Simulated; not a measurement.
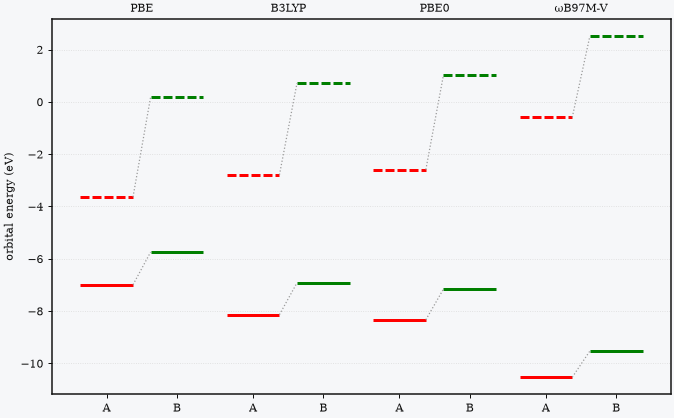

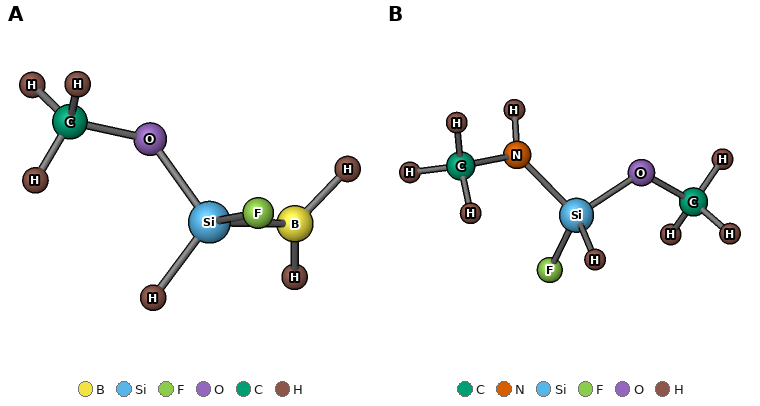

One change: A, CH₆BFOSi (SMILES B[Si@@H](F)OC), becomes B, C₂H₈FNOSi (SMILES CN[Si@@H](F)OC). BH₂ on Si is replaced by CH₄N (bound through N). HOMO (solid) and LUMO (dashed) computed in def2-TZVPP at PBE0-D4/def2-TZVP geometries, both minima by their frequencies, gas phase. Empty levels above zero depend strongly on the basis.

### What does the change do to HOMO and LUMO?

PBE: the HOMO rises by 1.25 eV, the LUMO rises by 3.81 eV, and the separation goes from 3.36 to 5.92 eV. B3LYP: the HOMO rises by 1.22 eV, the LUMO rises by 3.51 eV, and the separation goes from 5.35 to 7.63 eV. PBE0: the HOMO rises by 1.17 eV, the LUMO rises by 3.61 eV, and the separation goes from 5.74 to 8.18 eV. ωB97M-V: the HOMO rises by 1.00 eV, the LUMO rises by 3.10 eV, and the separation goes from 9.94 to 12.04 eV.

### Do the functionals agree on the effect?

They agree on the direction for both levels; the HOMO shift lies between 1.00 and 1.25 eV and the LUMO shift between 3.10 and 3.81 eV, while the separations themselves differ by up to 6.6 eV between functionals.

Caveats: one conformer of each flexible molecule.
